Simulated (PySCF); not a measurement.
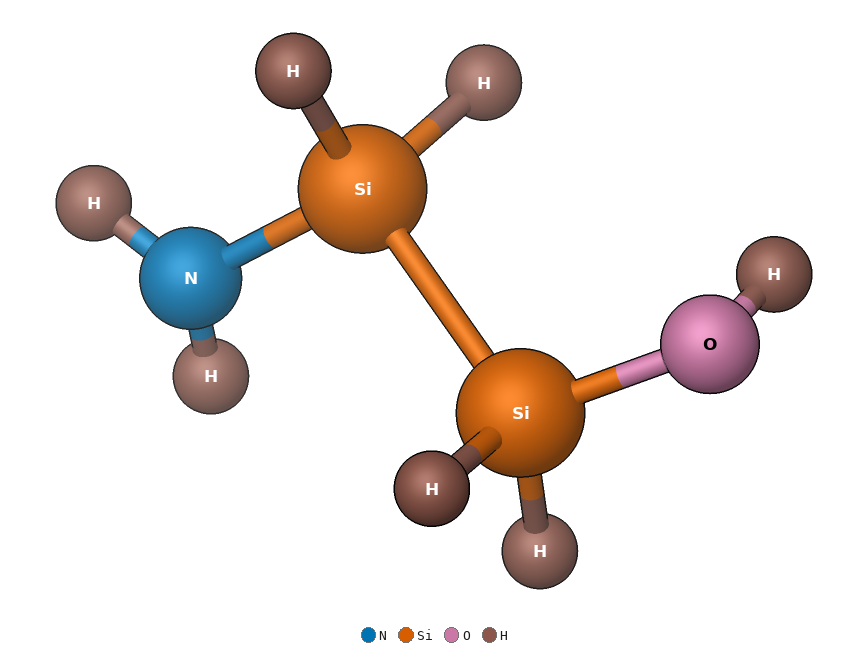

The computed structure is the end point of a PBE0-D3(BJ)/def2-SVP optimisation. No frequency run is at hand to confirm it as a minimum. Properties computed with PBE0/STO-3G, gas phase (PySCF 2.14.0).

What does the calculation give?

The species is H7NOSi2 (`N[SiH2][SiH2]O`).
- dipole moment: 2.05 D
- HOMO energy (Kohn–Sham orbital): −3.42 eV
- LUMO energy (Kohn–Sham orbital): 6.42 eV
- HOMO–LUMO gap: 9.84 eV

Time and hardware: the PBE0/STO-3G NMR shielding run behind this (11 atoms in its input) took 2.4 s on one thread of Arm Neoverse V1, with a peak memory of 0.52 GiB. The host was shared, so the time is rough.
